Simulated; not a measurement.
## Slab bands of 3 layers of Li on Au(111)

Wanted: the bands of 3 layers of Li on Au(111), and its levels against the vacuum.

Method: plane-wave DFT, PBEsol, built-in PAW, in the first sound run; inputs show where later runs differ.

**1. Set-up**

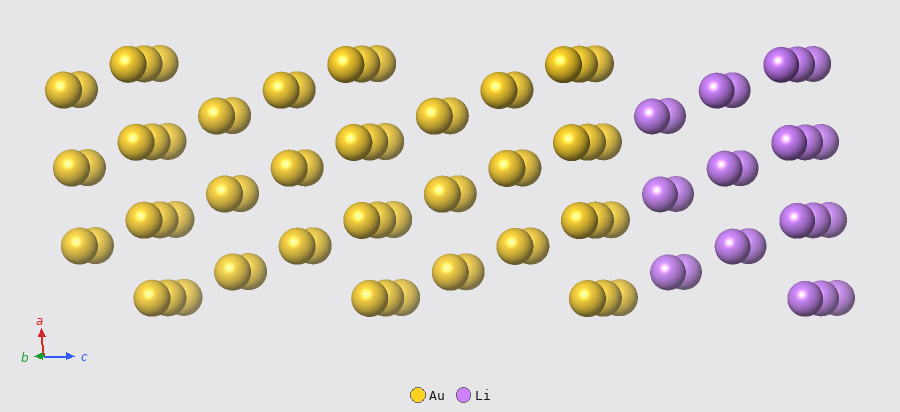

The cell as given, from the side, with the c axis across the page (gold yellow, lithium purple). 3×2×1 cells are drawn. Some periodic images of atoms are drawn too.

The cell holds 11 atoms: 8 Au and 3 Li. Cell: a = 2.885 Å, b = 2.885 Å, c = 41.556 Å, α = 90.0°, β = 90.0°, γ = 60.0°. Vacuum lies along c.

**2. Relaxing the slab**

The structure is relaxed first, because levels and dipoles at a surface follow the positions of the outer atoms.

Input file input.yaml:

```yaml
crystal:
  lattice:
    - [2.8849956672, 0.0, 0.0]
    - [1.4424978336, 2.4984795376, 0.0]
    - [0.0, 0.0, 41.5558909829]
  atoms:
    - { symbol: Au, position: [0.6666666667, 0.6666666667, 0.216575792] }
    - { symbol: Au, position: [0.0, 0.0, 0.2732606336] }
    - { symbol: Au, position: [0.3333333333, 0.3333333333, 0.3299454752] }
    - { symbol: Au, position: [0.6666666667, 0.6666666667, 0.3866303168] }
    - { symbol: Au, position: [0.0, 0.0, 0.4433151584] }
    - { symbol: Au, position: [0.3333333333, 0.3333333333, 0.5] }
    - { symbol: Au, position: [0.6666666667, 0.6666666667, 0.5566848416] }
    - { symbol: Au, position: [0.0, 0.0, 0.6133696832] }
    - { symbol: Li, position: [0.3333333333, 0.3333333333, 0.6700545248] }
    - { symbol: Li, position: [0.6666666667, 0.6666666667, 0.7267393664] }
    - { symbol: Li, position: [0.0, 0.0, 0.783424208] }
kpoints:
  mp_grid: { grid: [18, 18, 1] }
hamiltonian:
  xc: pbesol
scf:
  occupations: { method: fermi_dirac, width: 0.1 }
  convergence: { dr2_threshold: 1.0e-08 }
efield:
  axis: 3
  dipole_correction: true
  ramp_position: 0.97
  ramp_width: 0.06
relax:
  f_tol: 0.01
  max_steps: 60
  constraints: [{ sites: [2, 3, 4, 5] }]
output:
  write_potential: true
  write_density: true
  volumetric_format: npy
```

The run is started by

```
> dft run input.yaml --threads 4 --pin off --max-ram 12288MiB --backend cpu --events-out ev --progress --plain --runs-dir out
```

Numbers of over 12 decimals in the logs are rounded to 6 here.

Log:

```text
Engine: dft, aarch64-unknown-linux-gnu
Pseudopotentials: kind: paw
Pseudopotential: Au, paw, valence charge 19, recommended cutoff 420 eV (normal), Au.paw
Pseudopotential: Li, paw, valence charge 3, recommended cutoff 420 eV (normal), Li.paw
Functional definition: PBEsol
  exchange = pbesol_x
  correlation = pbesol_c
Crystal: 11 atoms, lattice volume = 299.539 Å³
Basis set: ecut = 420 eV, 5851 PW (Γ), exchange–correlation on 40×40×576 points (8 copies of the dense FFT grid, shifted against one another)
Bands: 97, of which v1, the nominal top of the filled ones, is band 81 counted from 1 (80 counted from 0)
Symmetry: 6 space group operations
Space group: P3m1 (ITA 156), of the structure as read, at distance tolerance 6.7e-5 Å
k-points: 37 of 324 (time reversal used)
Non-local potential: Au, projectors of the file, l = 0: 3, l = 1: 2, l = 2: 2, l = 3: 1
Non-local potential: Li, projectors of the file, l = 0: 3, l = 1: 2, l = 2: 1
PAW form: soft (Blöchl's): semilocal exchange-correlation on the pseudo side does not see the compensation charge
PAW frozen core: Au, regenerated for the run's functional, and the local potential with it (the file was generated under x = pbe(κ = 0.804, μ = 0.219515), c = pbe(β = 0.066725))
PAW one-centre angular grid: Au, 590 points (default); XC on 64 Gauss nodes
PAW one-centre angular grid: Li, 110 points (default); XC on 64 Gauss nodes
Initial density: superposition of atomic densities (neutral atoms: chi_scale 0, normalization atom), corrected by the library's trained network
Initial wavefunctions: pseudopotential atomic-orbital guess
Functional: x = pbesol(κ = 0.804, μ = 0.123457), c = pbesol(β = 0.046)
SCF iter   1: F=—  HF=-104665.458205 eV  |F-HF|=—  |Δ(HF+E_count)|=         —  Δρ=5.31e-3  dr2=1.36e0  ethr=1.77e-3  p=0.061 e·Å  D=3.68e-2 V/Å  ΔV_dip=-1.53 eV  dr2_dipole=1.42e-1  V_vac-E_F(+/−)=3.18/4.70 eV  ⟨swp⟩=7.6  Hψ=14754  notcnv=0  defer=101
efield: sawtooth ramp at fractional position 0.9700 (set: `efield.ramp_position`, or a place that a band, a saddle search or an elastic batch's reference lends), width 0.0600; the density the first Hamiltonian is built on has a dipole p = 0.061 e·Å; the dipole correction subtracts the counter field D = 3.68e-2 V/Å, which shifts the + side's vacuum level by -1.53 eV against the − side's; the planar-averaged density in the ramp window peaks in size at 2.9e-5 e/Å³
preconditioner: auto → LDOS  [metal: Δε(μ)=0.008 eV  Ē_g=8.394 eV  σ=0.100 eV  W_gap=0.02  n_scr=32 (ndim 8)  ℏωp=20.5 eV  f_vac=0.367  D(μ)=4.19/eV (n_scr^D=20)  β→1.0]
SCF iter   2: F=—  HF=-104665.420695 eV  |F-HF|=—  |Δ(HF+E_count)|=   3.75e-2  Δρ=3.37e-3  dr2=4.27e-2  ethr=8.47e-4  p=0.078 e·Å  D=4.72e-2 V/Å  ΔV_dip=-1.96 eV  dr2_dipole=1.37e-3  V_vac-E_F(+/−)=3.38/5.34 eV  ⟨swp⟩=2.1  Hψ=4496  notcnv=0  defer=162
SCF iter   3: F=—  HF=-104665.414972 eV  |F-HF|=—  |Δ(HF+E_count)|=   5.72e-3  Δρ=1.76e-3  dr2=1.23e-2  ethr=2.66e-5  p=0.072 e·Å  D=4.33e-2 V/Å  ΔV_dip=-1.80 eV  dr2_dipole=1.89e-5  V_vac-E_F(+/−)=3.44/5.24 eV  ⟨swp⟩=2.8  Hψ=7424  notcnv=0  defer=162
SCF iter   4: F=—  HF=-104665.412217 eV  |F-HF|=—  |Δ(HF+E_count)|=   2.75e-3  Δρ=3.45e-4  dr2=7.57e-4  ethr=7.66e-6  p=0.072 e·Å  D=4.38e-2 V/Å  ΔV_dip=-1.82 eV  dr2_dipole=4.87e-6  V_vac-E_F(+/−)=3.46/5.28 eV  ⟨swp⟩=2.3  Hψ=5207  notcnv=0  defer=162
SCF iter   5: F=—  HF=-104665.412110 eV  |F-HF|=—  |Δ(HF+E_count)|=   1.07e-4  Δρ=9.32e-5  dr2=1.11e-4  ethr=4.70e-7  p=0.072 e·Å  D=4.35e-2 V/Å  ΔV_dip=-1.81 eV  dr2_dipole=3.58e-7  V_vac-E_F(+/−)=3.48/5.29 eV  ⟨swp⟩=2.1  Hψ=5263  notcnv=0  defer=162
SCF iter   6: F=—  HF=-104665.412119 eV  |F-HF|=—  |Δ(HF+E_count)|=   8.58e-6  Δρ=4.66e-5  dr2=2.03e-5  ethr=6.87e-8  p=0.072 e·Å  D=4.33e-2 V/Å  ΔV_dip=-1.80 eV  dr2_dipole=4.67e-7  V_vac-E_F(+/−)=3.50/5.30 eV  ⟨swp⟩=2.0  Hψ=5081  notcnv=0  defer=162
SCF iter   7: F=—  HF=-104665.412136 eV  |F-HF|=—  |Δ(HF+E_count)|=   1.75e-5  Δρ=2.27e-5  dr2=4.75e-6  ethr=1.26e-8  p=0.071 e·Å  D=4.29e-2 V/Å  ΔV_dip=-1.78 eV  dr2_dipole=6.38e-9  V_vac-E_F(+/−)=3.51/5.30 eV  ⟨swp⟩=2.2  Hψ=5145  notcnv=0  defer=162
SCF iter   8: F=—  HF=-104665.412515 eV  |F-HF|=—  |Δ(HF+E_count)|=   3.79e-4  Δρ=1.04e-5  dr2=8.38e-7  ethr=2.95e-9  p=0.071 e·Å  D=4.28e-2 V/Å  ΔV_dip=-1.78 eV  dr2_dipole=1.81e-9  V_vac-E_F(+/−)=3.52/5.30 eV  ⟨swp⟩=2.3  Hψ=5511  notcnv=0  defer=120
SCF iter   9: F=—  HF=-104665.412515 eV  |F-HF|=—  |Δ(HF+E_count)|=   4.24e-8  Δρ=3.64e-6  dr2=1.04e-7  ethr=5.21e-10  p=0.071 e·Å  D=4.27e-2 V/Å  ΔV_dip=-1.78 eV  dr2_dipole=3.44e-10  V_vac-E_F(+/−)=3.52/5.30 eV  ⟨swp⟩=2.7  Hψ=5613  notcnv=0  defer=120
SCF iter  10: F=—  HF=-104665.412515 eV  |F-HF|=—  |Δ(HF+E_count)|=   3.15e-8  Δρ=1.27e-6  dr2=1.10e-8  ethr=6.47e-11  p=0.071 e·Å  D=4.27e-2 V/Å  ΔV_dip=-1.77 eV  dr2_dipole=4.26e-10  V_vac-E_F(+/−)=3.52/5.30 eV  ⟨swp⟩=2.1  Hψ=5128  notcnv=0  defer=118
SCF iter  11: F=-104665.412515 eV  HF=-104665.412515 eV  |F-HF|=2.76e-9  |Δ(HF+E_count)|=   5.06e-9  Δρ=4.47e-7  dr2=1.44e-9  ethr=6.21e-12  p=0.071 e·Å  D=4.27e-2 V/Å  ΔV_dip=-1.77 eV  dr2_dipole=2.49e-11  V_vac-E_F(+/−)=3.52/5.30 eV  ⟨swp⟩=9.3  Hψ=22094  notcnv=0
SCF 1 converged in 11 iterations: F = -104665.412515 eV  dr2 = 1.44e-9
  greatest PAW one-centre occupation: 1.001 electrons in one spin orbital (limit 2), on the Au atom at site 7 (counted from 0), in its partial waves of l = 0
relax step   1: F+E_penalty+E_count = -104665.41251509 eV  Δ(F+E_penalty+E_count) = +0.000e0 eV  max|allowed force component| = 6.555e-1 eV/Å  Δτ_max = 0.0000 Å  (11 SCF iters, accepted)
Initial density: handed on by an earlier stage of this run
Initial wavefunctions: those handed on with the density
iter 1 solved again at ethr=4.11e-4 eV; its pass at ethr=3.10e-3 eV (dr2=6.62e-1 eV) is discarded
SCF iter   1: F=—  HF=-104665.559109 eV  |F-HF|=—  |Δ(HF+E_count)|=         —  Δρ=4.23e-3  dr2=5.86e-1  ethr=4.11e-4  p=0.071 e·Å  D=4.27e-2 V/Å  ΔV_dip=-1.77 eV  dr2_dipole=2.35e-1  V_vac-E_F(+/−)=3.52/5.29 eV  ⟨swp⟩=1.0  Hψ=12200  notcnv=0  defer=131
efield: sawtooth ramp at fractional position 0.9700 (set: `efield.ramp_position`, or a place that a band, a saddle search or an elastic batch's reference lends), width 0.0600; the density the first Hamiltonian is built on has a dipole p = 0.071 e·Å; the dipole correction subtracts the counter field D = 4.27e-2 V/Å, which shifts the + side's vacuum level by -1.77 eV against the − side's; the planar-averaged density in the ramp window peaks in size at 5.2e-6 e/Å³
[...]
SCF iter   8: F=—  HF=-104665.521751 eV  |F-HF|=—  |Δ(HF+E_count)|=   3.86e-4  Δρ=5.05e-6  dr2=6.74e-7  ethr=1.45e-9  p=0.068 e·Å  D=4.09e-2 V/Å  ΔV_dip=-1.70 eV  dr2_dipole=5.68e-7  V_vac-E_F(+/−)=3.61/5.31 eV  ⟨swp⟩=2.0  Hψ=5052  notcnv=0  defer=156
SCF iter   9: F=—  HF=-104665.521751 eV  |F-HF|=—  |Δ(HF+E_count)|=   2.37e-8  Δρ=2.49e-6  dr2=2.29e-7  ethr=4.19e-10  p=0.068 e·Å  D=4.09e-2 V/Å  ΔV_dip=-1.70 eV  dr2_dipole=2.13e-7  V_vac-E_F(+/−)=3.61/5.31 eV  ⟨swp⟩=1.5  Hψ=3684  notcnv=0  defer=156
SCF iter  10: F=-104665.521751 eV  HF=-104665.521751 eV  |F-HF|=1.27e-8  |Δ(HF+E_count)|=   6.77e-9  Δρ=4.64e-7  dr2=7.26e-9  ethr=6.21e-12  p=0.068 e·Å  D=4.09e-2 V/Å  ΔV_dip=-1.70 eV  dr2_dipole=6.91e-9  V_vac-E_F(+/−)=3.61/5.31 eV  ⟨swp⟩=8.7  Hψ=25584  notcnv=0
SCF 3 converged in 10 iterations: F = -104665.521751 eV  dr2 = 7.26e-9
relax step   3: F+E_penalty+E_count = -104665.52175068 eV  Δ(F+E_penalty+E_count) = -7.947e-3 eV  max|allowed force component| = 4.907e-2 eV/Å  Δτ_max = 0.0790 Å  (10 SCF iters, accepted)
SCF iter   1: F=—  HF=-104665.521866 eV  |F-HF|=—  |Δ(HF+E_count)|=         —  Δρ=2.12e-4  dr2=4.03e-3  ethr=2.96e-5  p=0.068 e·Å  D=4.09e-2 V/Å  ΔV_dip=-1.70 eV  dr2_dipole=1.96e-3  V_vac-E_F(+/−)=3.62/5.31 eV  ⟨swp⟩=2.4  Hψ=5210  notcnv=0  defer=157
efield: sawtooth ramp at fractional position 0.9700 (set: `efield.ramp_position`, or a place that a band, a saddle search or an elastic batch's reference lends), width 0.0600; the density the first Hamiltonian is built on has a dipole p = 0.068 e·Å; the dipole correction subtracts the counter field D = 4.09e-2 V/Å, which shifts the + side's vacuum level by -1.70 eV against the − side's; the planar-averaged density in the ramp window peaks in size at 6.2e-6 e/Å³
preconditioner: auto → LDOS  [metal: Δε(μ)=0.017 eV  Ē_g=8.470 eV  σ=0.100 eV  W_gap=0.04  n_scr=32 (ndim 8)  ℏωp=20.5 eV  f_vac=0.364  D(μ)=4.14/eV (n_scr^D=20)  β→1.0]
SCF iter   2: F=—  HF=-104665.521728 eV  |F-HF|=—  |Δ(HF+E_count)|=   1.38e-4  Δρ=9.58e-5  dr2=7.18e-5  ethr=2.50e-6  p=0.068 e·Å  D=4.09e-2 V/Å  ΔV_dip=-1.70 eV  dr2_dipole=1.11e-5  V_vac-E_F(+/−)=3.61/5.31 eV  ⟨swp⟩=1.0  Hψ=4144  notcnv=0  defer=157
SCF iter   3: F=—  HF=-104665.521739 eV  |F-HF|=—  |Δ(HF+E_count)|=   1.06e-5  Δρ=9.01e-5  dr2=5.79e-5  ethr=4.46e-8  p=0.068 e·Å  D=4.09e-2 V/Å  ΔV_dip=-1.70 eV  dr2_dipole=1.26e-7  V_vac-E_F(+/−)=3.61/5.31 eV  ⟨swp⟩=2.8  Hψ=6759  notcnv=0  defer=157
SCF iter   4: F=—  HF=-104665.521734 eV  |F-HF|=—  |Δ(HF+E_count)|=   4.72e-6  Δρ=1.87e-5  dr2=2.90e-6  ethr=3.60e-8  p=0.068 e·Å  D=4.09e-2 V/Å  ΔV_dip=-1.70 eV  dr2_dipole=1.40e-7  V_vac-E_F(+/−)=3.61/5.31 eV  ⟨swp⟩=2.0  Hψ=6120  notcnv=0  defer=157
SCF iter   5: F=—  HF=-104665.522110 eV  |F-HF|=—  |Δ(HF+E_count)|=   3.76e-4  Δρ=5.01e-6  dr2=2.68e-7  ethr=1.80e-9  p=0.068 e·Å  D=4.10e-2 V/Å  ΔV_dip=-1.70 eV  dr2_dipole=6.15e-8  V_vac-E_F(+/−)=3.61/5.31 eV  ⟨swp⟩=3.0  Hψ=5962  notcnv=0  defer=157
SCF iter   6: F=—  HF=-104665.522110 eV  |F-HF|=—  |Δ(HF+E_count)|=   3.39e-8  Δρ=2.96e-6  dr2=8.63e-8  ethr=1.67e-10  p=0.068 e·Å  D=4.10e-2 V/Å  ΔV_dip=-1.70 eV  dr2_dipole=1.85e-8  V_vac-E_F(+/−)=3.61/5.31 eV  ⟨swp⟩=2.2  Hψ=5809  notcnv=0  defer=157
SCF iter   7: F=-104665.522110 eV  HF=-104665.522110 eV  |F-HF|=1.66e-9  |Δ(HF+E_count)|=   6.56e-9  Δρ=8.67e-7  dr2=8.17e-9  ethr=6.21e-12  p=0.068 e·Å  D=4.10e-2 V/Å  ΔV_dip=-1.70 eV  dr2_dipole=9.72e-13  V_vac-E_F(+/−)=3.61/5.31 eV  ⟨swp⟩=8.6  Hψ=25615  notcnv=0
SCF 4 converged in 7 iterations: F = -104665.522110 eV  dr2 = 8.17e-9
relax step   4: F+E_penalty+E_count = -104665.52211016 eV  Δ(F+E_penalty+E_count) = -3.595e-4 eV  max|allowed force component| = 5.408e-3 eV/Å  Δτ_max = 0.0122 Å  (7 SCF iters, accepted)
NSCF: frozen V_eff on 37 k-points
the band table was solved once a step of the walk had ended and its energy, with any forces and stress, was formed, with the checks that follow a solve (18044 applications of the Hamiltonian). They found nothing against the state; the energy, forces and stress were not computed again (output.eigenvalues in the input reference)
WARN: The output density's exchange-correlation potential varies sharply where the density is thin. Do not read a vacuum level from v_tot or v_xc, or from such a field of the output density. On a cell that repeats whose density bears no net charge and no dipole along the vacuum's axis use v_es (v_loc + v_h of the components); under efield.dipole_correction with no amplitude use v_es + v_field, which holds any externa [...]
SCF converged after 7 iterations
Free energy (F): -104665.522110 eV
Harris-Foulkes:  -104665.522110 eV  (|F-HF|=1.66e-9)
Internal energy: -104665.390351 eV  (E = F + TS)
E sigma→0 (E₀):  -104665.456231 eV
Entropy (-TS):   -0.131759 eV (-11.978 meV/atom)
Fermi energy:    7.940789 eV
Dipole field:    D = 0.040989 V/Å  (p = 0.067851 e·Å, saw-weighted, corrected)
Work function:   Φ+ = 3.6084 eV   Φ− = 5.3117 eV
Levels:          The Fermi level and band energies are counted from a zero that moves with the ramp; work functions are not
--- Per-component energies (eV) ---
  E_band       = -3783.204073
  E_kinetic    = 4901.116802
  E_local      = -581373.574400  (includes V_loc(G=0)·N_el)
  E_nonlocal   = 520.987672
  E_hartree    = 288664.191075
  E_xc         = -1842.099800
  E_vxc        = -2234.932754  (∫ρ·V_xc dr)
  E_paw        = -76584.388715  (= ΣΔE_a)
  E_vpaw       = -2943.685049  (= ΣTr[D̂ρ^β])
  E_aug_tail   = 0.011520  (compensation charges beyond the density's cutoff)
  E_efield     = 0.001391  (sawtooth field / dipole correction)
  E_vefield    = 18.489059  (∫n·V_field dr)
  E_ewald      = 261045.888271
  E_core_change = 2.475833  (= ΣΔE_core)
  E_smearing   = -0.131759  (= −TS)
  E_closure    = 0.000000  (closes the sum)
  Σ components = -104665.522110   (vs F -104665.522110, Δ=0.00e0)
--- Forces (eV/Å), atoms counted from 1 ---
  atom   1  Au    -0.00000000     0.00000000     0.00017660
  atom   2  Au     0.00000000     0.00000000    -0.00014418
  atom   3  Au     0.00000000    -0.00000000     0.00799846
  atom   4  Au     0.00000000     0.00000000    -0.01379520
  atom   5  Au    -0.00000000     0.00000000     0.00297400
  atom   6  Au    -0.00000000    -0.00000000     0.00126609
  atom   7  Au     0.00000000    -0.00000000     0.00063599
  atom   8  Au    -0.00000000    -0.00000000    -0.00265019
  atom   9  Li     0.00000000    -0.00000000     0.00540801
  atom  10  Li     0.00000000    -0.00000000    -0.00182223
  atom  11  Li     0.00000000     0.00000000    -0.00006128
  max |Σ_I F_I| component: 1.39e-5 eV/Å
--- Band table (eV; the first three rows and the last of 37) ---
  k-point 0: bands = [... 77 lower, 5.5201, 5.5201, 5.8083, 5.8083, 5.8609, 5.9880, 5.9880, 6.6460, ... 12 higher]
  k-point 1: bands = [... 77 lower, 5.4296, 5.5241, 5.6844, 5.8129, 5.9154, 5.9932, 6.2871, 7.0070, ... 12 higher]
  k-point 2: bands = [... 77 lower, 5.4293, 5.5333, 5.8248, 5.8372, 6.0077, 6.2246, 6.7753, 7.6050, ... 12 higher]
  k-point 36: bands = [... 77 lower, 10.3195, 10.4989, 10.5120, 10.5744, 10.6284, 10.6943, 10.9271, 11.0201, ... 12 higher]
--- Relaxed structure (4 steps of the walk, 4 accepted, 0 SCFs on fresh bases) ---
  F+E_penalty+E_count = -104665.52211016 eV   max|allowed force component| = 5.408e-3 eV/Å
  atoms:
    - { symbol: Au, position: [0.666667, 0.666667, 0.216244] }
    - { symbol: Au, position: [4.120457623738464e-19, 0, 0.273454] }
    - { symbol: Au, position: [0.333333, 0.333333, 0.329945] }
    - { symbol: Au, position: [0.666667, 0.666667, 0.386630] }
    - { symbol: Au, position: [0.0, 0.0, 0.443315] }
    - { symbol: Au, position: [0.333333, 0.333333, 0.5] }
    - { symbol: Au, position: [0.666667, 0.666667, 0.556824] }
    - { symbol: Au, position: [3.9742465407033234e-18, 0, 0.615234] }
    - { symbol: Li, position: [0.333333, 0.333333, 0.664846] }
    - { symbol: Li, position: [0.666667, 0.666667, 0.727500] }
    - { symbol: Li, position: [5.896541883755318e-18, 0, 0.786190] }
```

It took 2.5 min on 4 threads of Arm Neoverse V1, shared host; peak memory 1.3 GiB; 9.8 min of CPU time.

The steps of the relaxation:

| step | energy less that of the first step (eV) | largest force component (eV/Å) |
| --- | --- | --- |
| 1 | 0.0000 | 0.6555 |
| 2 | -0.1013 | 0.2287 |
| 3 | -0.1092 | 0.0491 |
| 4 | -0.1096 | 0.0054 |

Forces are held to the 6 operations that the run works with; a distortion that breaks them can't arise in this run.

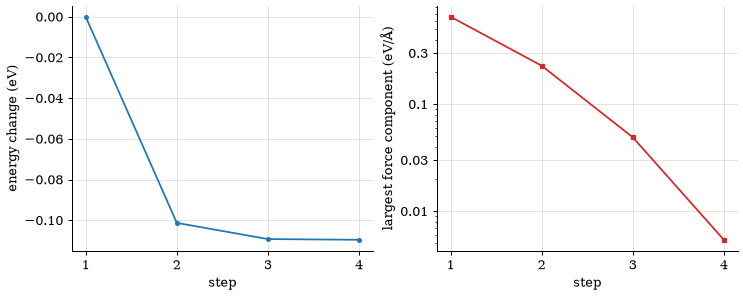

Energy and largest force along the relaxation.

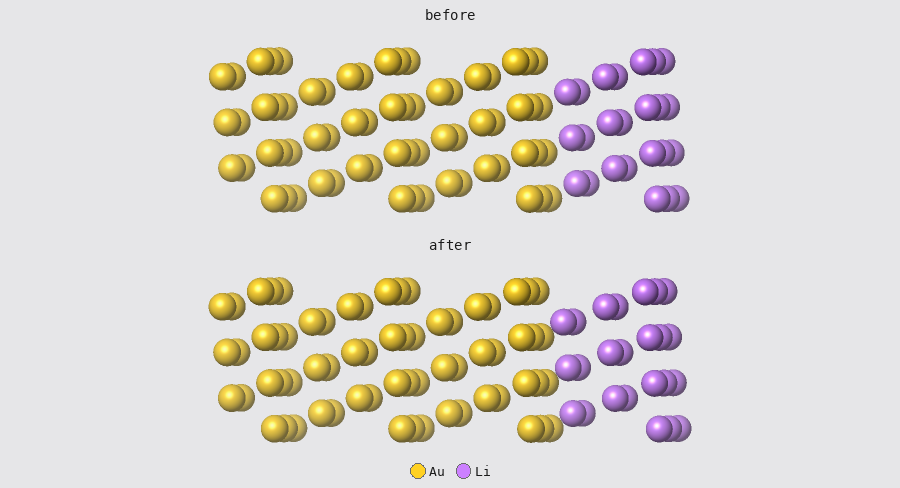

Before and after, at one scale.

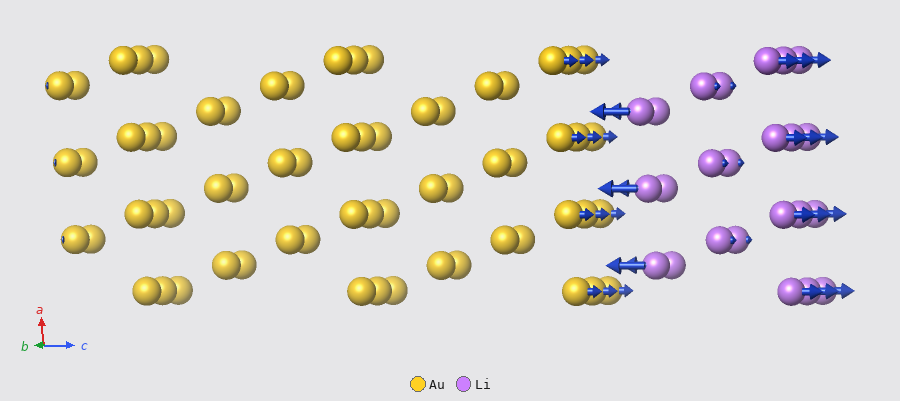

Displacements in the relaxation, exaggerated; the longest in the cell stands for 0.22 Å. 3×2×1 cells are drawn. Some periodic images of atoms are drawn too.

The atoms that moved most (Å):

| atom | dx | dy | dz | length |
| --- | --- | --- | --- | --- |
| Li9 | 0.000 | 0.000 | -0.216 | 0.216 |
| Li11 | 0.000 | 0.000 | 0.115 | 0.115 |
| Au8 | 0.000 | 0.000 | 0.077 | 0.077 |
| Li10 | 0.000 | 0.000 | 0.032 | 0.032 |
| Au1 | 0.000 | 0.000 | -0.014 | 0.014 |
| Au2 | 0.000 | 0.000 | 0.008 | 0.008 |
| Au7 | 0.000 | 0.000 | 0.006 | 0.006 |

This step gave:

```yaml
energy_at_zero_smearing: -104665.4562 eV
work_function_upper_face: 3.608 eV
work_function_lower_face: 5.312 eV
dipole_along_the_normal: 0.06785 e·Å
step_between_the_vacuum_levels: -1.703 eV
```

The relaxation took 4 steps and lowered the energy by 0.11 eV; the largest force on the free atoms ends at 0.0054 eV/Å.

The work function of the upper face is 3.61 eV.

[end of part 1 of 3]

[Logs are printed without paths, hosts, clocks, repeated set-up lines and the standing remarks that a program may print on its own settings, such as how far it seeks lower states.]

[Hosts, paths, dates, database ids (printed as entryN), source tags and the programs' standing remarks are cut or masked in the printed files.]

[Maps of the electrostatic potential energy from the program leave out the sawtooth potential of an applied field or a dipole correction, so their vacuum need not be flat; planar profiles and work functions include it.]
